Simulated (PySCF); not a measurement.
Run report: C4H6Br2N2Zn, geometry relaxation (part 1 of 2)

System: C4H6Br2N2Zn (ZnBr2(NCMe)2), SMILES CC#[N]->[Zn]([Br])([Br])<-[N]#CC.
Method: PBE0-D3(BJ)/def2-SVP geometry optimisation, gas phase (PySCF 2.14.0).

The run did not end well. It belongs to a series of runs on one base structure; here: donor: NH3 to NCMe.

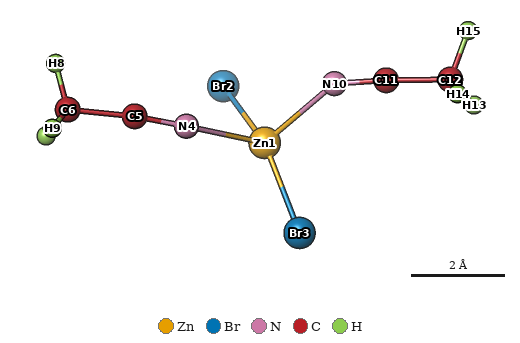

**Figure 1.** The structure as given in the input (ball-and-stick view, seen at an oblique angle; atoms are numbered from 1 in the order of the input). Sticks mark near contacts. Bond lengths as drawn: Br–Zn 2.26 to 2.36 Å, C–C 1.41 to 1.46 Å, C–H 0.98 to 1.13 Å, C–N 1.15 Å and N–Zn 2.10 to 2.18 Å.

## The input
```
{"job": {"xc": "PBE0", "basis": "def2-SVP", "d3": "d3bj", "grid": 1, "maxiter": 40, "shake": 0.03, "kind": "geom"}, "charge": 0, "multiplicity": 1}
Zn     1.034390    -0.080800     0.758530
Br     0.311610     0.496680     2.925890
Br     2.703510    -0.494780    -0.709640
N      0.119090     1.642400    -0.220160
C     -0.250510     2.728950    -0.187730
C     -0.575240     4.146830    -0.091380
H      0.161240     4.618170     0.596970
H     -1.532150     4.264600     0.280500
H     -0.491920     4.598770    -1.015530
N     -0.234290    -1.682710     0.253380
C     -0.256340    -2.778020    -0.088140
C     -0.210500    -4.124590    -0.516190
H      0.550740    -4.602130    -0.131560
H     -0.206210    -4.156850    -1.602350
H     -1.156170    -4.652630    -0.208600
```

The first line tells a small driver script what to run in PySCF; the rest is the geometry in Å.

Hardware: 2 CPU threads, shared host.

Command:
```bash
OMP_NUM_THREADS=2 python <driver script> task.json out
```

## What the program printed
```
step   0  E = -7191.12448478  max force = 0.111725
step   1  E = -7191.14678578  max force = 0.008997
step   2  E = -7191.14694324  max force = 0.004878
step   3  E = -7191.14867042  max force = 0.003626
step   4  E = -7191.14922292  max force = 0.004347
step   5  E = -7191.14951296  max force = 0.003044
step   6  E = -7191.14974275  max force = 0.003200
step   7  E = -7191.14981194  max force = 0.002350
step   8  E = -7191.14981439  max force = 0.001454
step   9  E = -7191.14979906  max force = 0.001520
step  10  E = -7191.14978950  max force = 0.001533
step  11  E = -7191.14978349  max force = 0.001534
step  12  E = -7191.14977994  max force = 0.001542
step  13  E = -7191.14977802  max force = 0.001543
step  14  E = -7191.14977703  max force = 0.001543
step  15  E = -7191.14977653  max force = 0.001546
step  16  E = -7191.14977628  max force = 0.001545
step  17  E = -7191.14977613  max force = 0.001546
step  18  E = -7191.14977598  max force = 0.001546
step  19  E = -7191.14977583  max force = 0.001547
step  20  E = -7191.14977567  max force = 0.001547
step  21  E = -7191.14977550  max force = 0.001548
step  22  E = -7191.14977534  max force = 0.001547
step  23  E = -7191.14977519  max force = 0.001547
step  24  E = -7191.14977503  max force = 0.001547
step  25  E = -7191.14977487  max force = 0.001547
step  26  E = -7191.14977470  max force = 0.001547
step  27  E = -7191.14977454  max force = 0.001548
step  28  E = -7191.14977437  max force = 0.001547
step  29  E = -7191.14977421  max force = 0.001547
step  30  E = -7191.14977404  max force = 0.001548
step  31  E = -7191.14977387  max force = 0.001548
step  32  E = -7191.14977370  max force = 0.001548
step  33  E = -7191.14977354  max force = 0.001547
step  34  E = -7191.14977336  max force = 0.001548
step  35  E = -7191.14977320  max force = 0.001549
step  36  E = -7191.14977303  max force = 0.001548
step  37  E = -7191.14977286  max force = 0.001547
step  38  E = -7191.14977268  max force = 0.001548
step  39  E = -7191.14977251  max force = 0.001548
step  40  E = -7191.14977234  max force = 0.001548
optimisation not converged
```

## Trajectory as extended XYZ (Å, eV, eV/Å), 32 of the 41 frames kept, from step=0 to step=40
```
15
Properties=species:S:1:pos:R:3:forces:R:3 step=0 energy=-195680.46427
Zn    1.0344   -0.0808    0.7585   -0.7493   0.5355   0.5615
Br    0.3116    0.4967    2.9259    0.2979  -0.0447  -0.2176
Br    2.7035   -0.4948   -0.7096    0.7802  -0.2437  -0.3249
N     0.1191    1.6424   -0.2202   -0.1286  -0.6668   0.0755
C    -0.2505    2.7290   -0.1877    0.1267   0.9944   0.0295
C    -0.5752    4.1468   -0.0914    2.4860  -1.6493   1.6395
H     0.1612    4.6182    0.5970   -0.3477  -0.2034  -0.1862
H    -1.5321    4.2646    0.2805   -2.4697   0.3728   1.0167
H    -0.4919    4.5988   -1.0155    0.1814   1.1725  -2.4955
N    -0.2343   -1.6827    0.2534   -0.0975   0.5303   0.1109
C    -0.2563   -2.7780   -0.0881    0.0597   0.4007   0.2184
C    -0.2105   -4.1246   -0.5162   -5.7451   1.2827  -2.1065
H     0.5507   -4.6021   -0.1316    4.7094  -2.8242   2.2249
H    -0.2062   -4.1569   -1.6023    0.2462  -0.0358  -0.4578
H    -1.1562   -4.6526   -0.2086    0.6502   0.3791  -0.0883
15
Properties=species:S:1:pos:R:3:forces:R:3 step=1 energy=-195681.07111
Zn    1.0997   -0.0680    0.7805   -0.2725   0.3604  -0.0440
Br    0.4544    0.6690    2.8975    0.1492  -0.1805   0.0216
Br    2.8537   -0.5629   -0.6446    0.1946  -0.1011   0.0790
N     0.1745    1.6536   -0.2017   -0.1750  -0.0574  -0.0035
C    -0.2062    2.7418   -0.1749    0.1203   0.1329  -0.0469
C    -0.6038    4.1339   -0.0880    0.0687  -0.1769   0.0056
H     0.0554    4.6245    0.6419   -0.0242   0.0670   0.0367
H    -1.6443    4.2134    0.2568    0.0047   0.0131  -0.0333
H    -0.4877    4.6257   -1.0640   -0.0537   0.0027   0.0059
N    -0.2013   -1.6711    0.2407    0.0412  -0.1169  -0.0310
C    -0.2648   -2.7721   -0.0984    0.0612   0.0684   0.0422
C    -0.2980   -4.1479   -0.5354   -0.4627  -0.0542  -0.1718
H     0.5287   -4.7135   -0.0931    0.1531   0.0008   0.0273
H    -0.2425   -4.1884   -1.6335    0.1485   0.0216   0.0299
H    -1.2505   -4.6139   -0.2397    0.0467   0.0202   0.0822
15
Properties=species:S:1:pos:R:3:forces:R:3 step=3 energy=-195681.12240
Zn    1.1904   -0.0361    0.8585   -0.1164   0.0656  -0.1397
Br    0.6472    0.3831    3.0767    0.0848   0.0714  -0.0414
Br    2.9876   -0.5585   -0.5255    0.0496   0.0073   0.1026
N     0.2412    1.6495   -0.1493   -0.0791  -0.0596   0.1865
C    -0.1687    2.7275   -0.1652    0.0906  -0.0348  -0.0025
C    -0.6512    4.0906   -0.1498   -0.0757   0.0555  -0.0588
H    -0.0740    4.6685    0.5873   -0.0073  -0.0125  -0.0143
H    -1.7143    4.1113    0.1366    0.0622  -0.0135  -0.0268
H    -0.5324    4.5503   -1.1436   -0.0101  -0.0381   0.0690
N    -0.1352   -1.6247    0.2752    0.0847  -0.0387  -0.0892
C    -0.2510   -2.7098   -0.0984   -0.0958   0.0107   0.0061
C    -0.3759   -4.0702   -0.5738    0.1601  -0.0620   0.0733
H     0.4553   -4.6712   -0.1628   -0.1438   0.0723  -0.0786
H    -0.3189   -4.0841   -1.6716    0.0007  -0.0129   0.0070
H    -1.3328   -4.5023   -0.2502   -0.0046  -0.0109   0.0070
15
Properties=species:S:1:pos:R:3:forces:R:3 step=4 energy=-195681.13743
Zn    1.2471   -0.0329    0.8891   -0.0318   0.0630  -0.2235
Br    0.7605    0.6119    3.0565   -0.0450  -0.0664   0.0962
Br    3.0982   -0.5693   -0.4171    0.0071   0.0315   0.0829
N     0.2688    1.6179   -0.1048   -0.0259  -0.0691   0.0581
C    -0.1587    2.6877   -0.1388    0.0131  -0.0169  -0.0427
C    -0.6910    4.0309   -0.1557   -0.0009   0.0418   0.0132
H    -0.1467    4.6484    0.5735    0.0074  -0.0102   0.0004
H    -1.7546    4.0129    0.1180   -0.0242  -0.0071   0.0122
H    -0.5833    4.4715   -1.1558    0.0179   0.0124  -0.0282
N    -0.0731   -1.6179    0.2590    0.1428  -0.0050   0.0223
C    -0.2282   -2.6967   -0.1184   -0.1105   0.0132  -0.0114
C    -0.4148   -4.0491   -0.5987    0.1037   0.0156   0.0454
H     0.3740   -4.6909   -0.1788   -0.0174  -0.0052   0.0025
H    -0.3343   -4.0675   -1.6945   -0.0304   0.0018  -0.0126
H    -1.3967   -4.4330   -0.2893   -0.0059   0.0005  -0.0147
15
Properties=species:S:1:pos:R:3:forces:R:3 step=5 energy=-195681.14532
Zn    1.2597   -0.0190    0.8884   -0.0363   0.0196  -0.1565
Br    0.7414    0.5336    3.0778   -0.0128  -0.0171   0.0312
Br    3.1402   -0.5149   -0.3893   -0.0202   0.0422   0.0860
N     0.2679    1.6175   -0.0982   -0.0358  -0.0517   0.0789
C    -0.1679    2.6838   -0.1367    0.0265  -0.0071  -0.0471
C    -0.7055    4.0252   -0.1625   -0.0077   0.0236   0.0083
H    -0.1520    4.6531    0.5508    0.0039  -0.0102   0.0004
H    -1.7650    4.0065    0.1276   -0.0157  -0.0042   0.0084
H    -0.6135    4.4540   -1.1697    0.0133   0.0013  -0.0164
N    -0.0448   -1.6134    0.2514    0.1474   0.0018  -0.0120
C    -0.2102   -2.6904   -0.1263   -0.0991   0.0092   0.0046
C    -0.4131   -4.0418   -0.6018    0.0797  -0.0044   0.0434
H     0.3701   -4.6928   -0.1852   -0.0168   0.0018  -0.0010
H    -0.3427   -4.0647   -1.6982   -0.0245  -0.0010  -0.0114
H    -1.3975   -4.4128   -0.2841   -0.0019  -0.0038  -0.0167
15
Properties=species:S:1:pos:R:3:forces:R:3 step=6 energy=-195681.15158
Zn    1.2997    0.0279    0.8867   -0.0353  -0.0782   0.0185
Br    0.6976    0.4471    3.0907    0.0145   0.0423   0.0565
Br    3.2849   -0.3245   -0.2550   -0.0533  -0.0326  -0.0361
N     0.2547    1.6014   -0.0757   -0.0732   0.0048   0.0293
C    -0.2094    2.6546   -0.1313    0.0458   0.0413  -0.0579
C    -0.7691    3.9867   -0.1812    0.0106  -0.0146   0.0220
H    -0.1819    4.6485    0.4721   -0.0046   0.0004  -0.0002
H    -1.8089    3.9653    0.1727   -0.0183   0.0117   0.0020
H    -0.7390    4.3731   -1.2091   -0.0005   0.0049  -0.0150
N     0.0740   -1.6109    0.2168    0.1646   0.0101  -0.0698
C    -0.1318   -2.6824   -0.1556   -0.0774   0.0135   0.0487
C    -0.4003   -4.0294   -0.6103   -0.0363   0.0016   0.0041
H     0.3436   -4.7175   -0.1865    0.0435  -0.0126   0.0181
H    -0.3441   -4.0745   -1.7068    0.0038   0.0056  -0.0066
H    -1.4028   -4.3417   -0.2832    0.0160   0.0019  -0.0135
15
Properties=species:S:1:pos:R:3:forces:R:3 step=8 energy=-195681.15353
Zn    1.2186    0.0125    0.8954   -0.0624   0.0231   0.0373
Br    0.6818    0.5205    3.1014   -0.0031  -0.0110  -0.0437
Br    3.1545   -0.3880   -0.3098    0.0399  -0.0007  -0.0102
N     0.1906    1.6072   -0.0824   -0.0747  -0.0199   0.0332
C    -0.2367    2.6757   -0.1446    0.0531   0.0226  -0.0163
C    -0.7445    4.0289   -0.1901    0.0062  -0.0052  -0.0064
H    -0.1143    4.6685    0.4450   -0.0033   0.0025  -0.0010
H    -1.7758    4.0547    0.1893    0.0035  -0.0022  -0.0083
H    -0.7223    4.4091   -1.2211   -0.0047  -0.0010   0.0057
N     0.0246   -1.6335    0.2340    0.0567  -0.0078  -0.0119
C    -0.1520   -2.7115   -0.1343   -0.0247   0.0032   0.0205
C    -0.3535   -4.0677   -0.5955   -0.0125   0.0001  -0.0155
H     0.4222   -4.7187   -0.1671    0.0094   0.0009   0.0018
H    -0.2834   -4.1021   -1.6921    0.0123  -0.0007   0.0065
H    -1.3428   -4.4316   -0.2843    0.0045  -0.0041   0.0084
15
Properties=species:S:1:pos:R:3:forces:R:3 step=9 energy=-195681.15311
Zn    1.1935    0.0138    0.8882   -0.0387   0.0285   0.0135
Br    0.6533    0.5348    3.0881   -0.0088  -0.0117  -0.0207
Br    3.1318   -0.3850   -0.3171    0.0332   0.0032  -0.0031
N     0.1688    1.6116   -0.0897   -0.0782  -0.0276   0.0222
C    -0.2489    2.6841   -0.1504    0.0638   0.0250  -0.0098
C    -0.7410    4.0431   -0.1910    0.0028  -0.0028  -0.0061
H    -0.0952    4.6755    0.4356   -0.0039  -0.0001  -0.0016
H    -1.7670    4.0817    0.2012    0.0008  -0.0021  -0.0058
H    -0.7276    4.4227   -1.2224   -0.0031  -0.0011   0.0023
N     0.0194   -1.6440    0.2334    0.0318  -0.0069  -0.0065
C    -0.1503   -2.7249   -0.1294   -0.0103   0.0008   0.0093
C    -0.3354   -4.0846   -0.5871   -0.0088  -0.0016  -0.0055
H     0.4498   -4.7234   -0.1574    0.0042   0.0003  -0.0002
H    -0.2646   -4.1204   -1.6836    0.0100  -0.0006   0.0045
H    -1.3194   -4.4613   -0.2745    0.0053  -0.0033   0.0077
15
Properties=species:S:1:pos:R:3:forces:R:3 step=10 energy=-195681.15285
Zn    1.1839    0.0156    0.8798   -0.0241   0.0226  -0.0002
Br    0.6368    0.5371    3.0768   -0.0081  -0.0067  -0.0066
Br    3.1262   -0.3802   -0.3226    0.0203   0.0040   0.0021
N     0.1621    1.6155   -0.0973   -0.0788  -0.0340   0.0188
C    -0.2521    2.6895   -0.1540    0.0675   0.0257  -0.0096
C    -0.7388    4.0505   -0.1887    0.0001  -0.0005  -0.0040
H    -0.0892    4.6781    0.4390   -0.0034  -0.0005  -0.0011
H    -1.7637    4.0915    0.2058   -0.0022  -0.0012  -0.0037
H    -0.7263    4.4341   -1.2185   -0.0020  -0.0003  -0.0019
N     0.0178   -1.6492    0.2308    0.0273  -0.0055  -0.0097
C    -0.1492   -2.7318   -0.1281   -0.0066   0.0004   0.0059
C    -0.3293   -4.0935   -0.5821   -0.0062  -0.0016   0.0025
H     0.4592   -4.7276   -0.1514    0.0030   0.0004  -0.0004
H    -0.2591   -4.1319   -1.6785    0.0077  -0.0003   0.0021
H    -1.3112   -4.4738   -0.2671    0.0054  -0.0025   0.0057
15
Properties=species:S:1:pos:R:3:forces:R:3 step=12 energy=-195681.15259
Zn    1.1776    0.0172    0.8731   -0.0175   0.0186  -0.0041
Br    0.6259    0.5385    3.0688   -0.0069  -0.0039  -0.0019
Br    3.1223   -0.3767   -0.3269    0.0144   0.0038   0.0037
N     0.1580    1.6182   -0.1039   -0.0793  -0.0356   0.0177
C    -0.2535    2.6934   -0.1570    0.0668   0.0265  -0.0095
C    -0.7370    4.0557   -0.1865   -0.0008  -0.0005  -0.0036
H    -0.0856    4.6794    0.4430   -0.0032  -0.0005  -0.0008
H    -1.7615    4.0975    0.2089   -0.0021  -0.0011  -0.0033
H    -0.7244    4.4430   -1.2148   -0.0015  -0.0003  -0.0026
N     0.0167   -1.6527    0.2283    0.0258  -0.0038  -0.0125
C    -0.1484   -2.7365   -0.1278   -0.0056  -0.0001   0.0058
C    -0.3256   -4.0997   -0.5784   -0.0044  -0.0011   0.0045
H     0.4646   -4.7309   -0.1464    0.0032   0.0005   0.0001
H    -0.2554   -4.1407   -1.6746    0.0064  -0.0004   0.0016
H    -1.3064   -4.4816   -0.2619    0.0048  -0.0022   0.0049
15
Properties=species:S:1:pos:R:3:forces:R:3 step=13 energy=-195681.15254
Zn    1.1765    0.0174    0.8720   -0.0167   0.0181  -0.0044
Br    0.6242    0.5389    3.0675   -0.0067  -0.0036  -0.0014
Br    3.1216   -0.3762   -0.3276    0.0137   0.0038   0.0038
N     0.1573    1.6186   -0.1050   -0.0793  -0.0357   0.0176
C    -0.2537    2.6940   -0.1575    0.0666   0.0264  -0.0095
C    -0.7367    4.0565   -0.1861   -0.0009  -0.0005  -0.0037
H    -0.0849    4.6795    0.4437   -0.0032  -0.0005  -0.0007
H    -1.7611    4.0985    0.2094   -0.0020  -0.0011  -0.0033
H    -0.7241    4.4444   -1.2142   -0.0014  -0.0003  -0.0025
N     0.0164   -1.6533    0.2278    0.0256  -0.0034  -0.0128
C    -0.1483   -2.7373   -0.1278   -0.0055  -0.0002   0.0058
C    -0.3250   -4.1007   -0.5777   -0.0042  -0.0010   0.0046
H     0.4655   -4.7314   -0.1455    0.0033   0.0005   0.0002
H    -0.2548   -4.1422   -1.6740    0.0062  -0.0004   0.0016
H    -1.3056   -4.4829   -0.2611    0.0047  -0.0022   0.0047
15
Properties=species:S:1:pos:R:3:forces:R:3 step=14 energy=-195681.15251
Zn    1.1759    0.0175    0.8715   -0.0162   0.0178  -0.0046
Br    0.6234    0.5391    3.0668   -0.0067  -0.0034  -0.0011
Br    3.1213   -0.3760   -0.3280    0.0134   0.0038   0.0039
N     0.1569    1.6188   -0.1056   -0.0793  -0.0356   0.0175
C    -0.2539    2.6943   -0.1578    0.0663   0.0267  -0.0096
C    -0.7365    4.0569   -0.1860   -0.0008  -0.0007  -0.0037
H    -0.0846    4.6796    0.4441   -0.0032  -0.0005  -0.0008
H    -1.7610    4.0990    0.2097   -0.0019  -0.0011  -0.0033
H    -0.7239    4.4452   -1.2139   -0.0014  -0.0003  -0.0025
N     0.0163   -1.6535    0.2276    0.0255  -0.0030  -0.0129
C    -0.1482   -2.7376   -0.1278   -0.0056  -0.0005   0.0058
C    -0.3247   -4.1013   -0.5774   -0.0041  -0.0010   0.0047
H     0.4659   -4.7317   -0.1451    0.0033   0.0004   0.0003
H    -0.2544   -4.1429   -1.6737    0.0061  -0.0004   0.0016
H    -1.3052   -4.4835   -0.2607    0.0046  -0.0022   0.0047
15
Properties=species:S:1:pos:R:3:forces:R:3 step=15 energy=-195681.15250
Zn    1.1757    0.0176    0.8712   -0.0160   0.0177  -0.0047
Br    0.6229    0.5392    3.0665   -0.0066  -0.0033  -0.0011
Br    3.1211   -0.3758   -0.3281    0.0132   0.0038   0.0039
N     0.1567    1.6189   -0.1059   -0.0795  -0.0354   0.0174
C    -0.2539    2.6945   -0.1579    0.0665   0.0262  -0.0095
C    -0.7365    4.0571   -0.1859   -0.0009  -0.0005  -0.0037
H    -0.0845    4.6797    0.4443   -0.0032  -0.0005  -0.0007
H    -1.7609    4.0992    0.2099   -0.0020  -0.0011  -0.0033
H    -0.7238    4.4455   -1.2137   -0.0014  -0.0003  -0.0025
N     0.0162   -1.6537    0.2275    0.0254  -0.0030  -0.0131
C    -0.1482   -2.7378   -0.1278   -0.0055  -0.0005   0.0058
C    -0.3245   -4.1015   -0.5773   -0.0040  -0.0009   0.0047
H     0.4661   -4.7318   -0.1448    0.0033   0.0005   0.0003
H    -0.2542   -4.1433   -1.6735    0.0060  -0.0004   0.0016
H    -1.3050   -4.4838   -0.2605    0.0046  -0.0022   0.0047
15
Properties=species:S:1:pos:R:3:forces:R:3 step=17 energy=-195681.15249
Zn    1.1755    0.0176    0.8710   -0.0159   0.0176  -0.0047
Br    0.6226    0.5393    3.0662   -0.0066  -0.0033  -0.0010
Br    3.1210   -0.3757   -0.3283    0.0131   0.0038   0.0040
N     0.1566    1.6190   -0.1061   -0.0795  -0.0354   0.0174
C    -0.2540    2.6946   -0.1580    0.0664   0.0261  -0.0095
C    -0.7364    4.0573   -0.1858   -0.0009  -0.0005  -0.0037
H    -0.0843    4.6797    0.4444   -0.0032  -0.0005  -0.0007
H    -1.7608    4.0994    0.2100   -0.0019  -0.0011  -0.0033
H    -0.7238    4.4459   -1.2136   -0.0014  -0.0003  -0.0025
N     0.0162   -1.6538    0.2274    0.0254  -0.0030  -0.0132
C    -0.1482   -2.7380   -0.1278   -0.0055  -0.0004   0.0059
C    -0.3244   -4.1017   -0.5771   -0.0040  -0.0010   0.0047
H     0.4663   -4.7319   -0.1446    0.0033   0.0004   0.0003
H    -0.2541   -4.1436   -1.6734    0.0060  -0.0004   0.0016
H    -1.3049   -4.4840   -0.2604    0.0046  -0.0022   0.0047
15
Properties=species:S:1:pos:R:3:forces:R:3 step=18 energy=-195681.15248
Zn    1.1754    0.0177    0.8709   -0.0158   0.0175  -0.0047
Br    0.6225    0.5393    3.0661   -0.0066  -0.0032  -0.0009
Br    3.1209   -0.3757   -0.3283    0.0131   0.0038   0.0040
N     0.1565    1.6190   -0.1062   -0.0795  -0.0354   0.0174
C    -0.2540    2.6947   -0.1581    0.0663   0.0263  -0.0095
C    -0.7364    4.0573   -0.1857   -0.0009  -0.0006  -0.0037
H    -0.0843    4.6797    0.4445   -0.0032  -0.0005  -0.0007
H    -1.7608    4.0995    0.2100   -0.0019  -0.0011  -0.0033
H    -0.7238    4.4460   -1.2135   -0.0014  -0.0003  -0.0025
N     0.0162   -1.6538    0.2274    0.0254  -0.0029  -0.0132
C    -0.1482   -2.7380   -0.1278   -0.0055  -0.0005   0.0059
C    -0.3244   -4.1018   -0.5771   -0.0039  -0.0010   0.0047
H     0.4664   -4.7320   -0.1446    0.0033   0.0005   0.0003
H    -0.2541   -4.1437   -1.6733    0.0060  -0.0004   0.0016
H    -1.3048   -4.4841   -0.2603    0.0046  -0.0022   0.0046
15
Properties=species:S:1:pos:R:3:forces:R:3 step=19 energy=-195681.15248
Zn    1.1753    0.0177    0.8708   -0.0157   0.0175  -0.0048
Br    0.6223    0.5393    3.0660   -0.0066  -0.0032  -0.0009
Br    3.1208   -0.3757   -0.3284    0.0130   0.0038   0.0040
N     0.1565    1.6190   -0.1063   -0.0795  -0.0353   0.0174
C    -0.2540    2.6947   -0.1581    0.0664   0.0260  -0.0095
C    -0.7363    4.0574   -0.1857   -0.0009  -0.0005  -0.0037
H    -0.0842    4.6797    0.4445   -0.0032  -0.0005  -0.0007
H    -1.7607    4.0995    0.2100   -0.0019  -0.0011  -0.0032
H    -0.7237    4.4461   -1.2135   -0.0014  -0.0003  -0.0025
N     0.0161   -1.6539    0.2274    0.0253  -0.0030  -0.0132
C    -0.1481   -2.7381   -0.1278   -0.0054  -0.0004   0.0059
C    -0.3243   -4.1019   -0.5770   -0.0039  -0.0010   0.0047
H     0.4664   -4.7320   -0.1445    0.0033   0.0004   0.0003
H    -0.2540   -4.1438   -1.6733    0.0060  -0.0004   0.0016
H    -1.3048   -4.4842   -0.2602    0.0045  -0.0022   0.0046
```

The PBE0-D3(BJ)/def2-SVP geometry optimisation behind this (15 atoms in its input) lasted 11 min of wall time on 2 threads of AMD EPYC 7R43, with a peak memory of 1.4 GiB. The machine was shared with other jobs, which can slow a run.
